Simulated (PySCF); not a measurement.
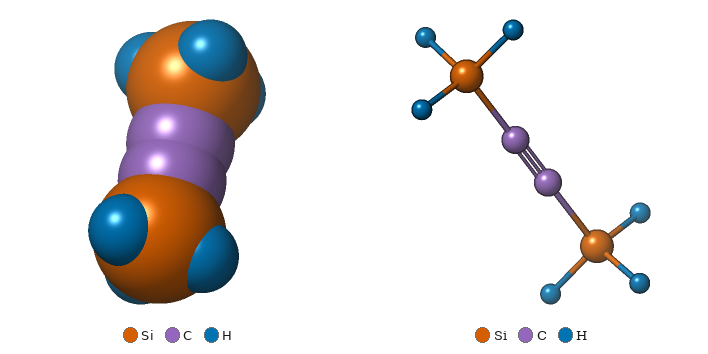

Both panels show the same species.

The computed structure is the end point of a PBE0-D3(BJ)/def2-SVP optimisation. No frequency run is at hand to confirm it as a minimum.

Give the formula.

C₂H₆Si₂, 10 atoms: 2 carbon, 6 hydrogen and 2 silicon.

Does it have rings?

It has no ring.

Give a SMILES string for it.

[SiH3]C#C[SiH3]

Name functional groups in it.

Among them: alkyne, Si–H bond.

How many bonds of each kind are drawn?

6 Si–H, 2 C–Si, 1 C–C.

Run time: the PBE0-D3(BJ)/def2-SVP geometry optimisation behind this (10 atoms in its input) took 20 s (wall time) on one thread of Intel Xeon Platinum 8488C, with a peak memory of 0.39 GiB. The host was shared with other jobs.
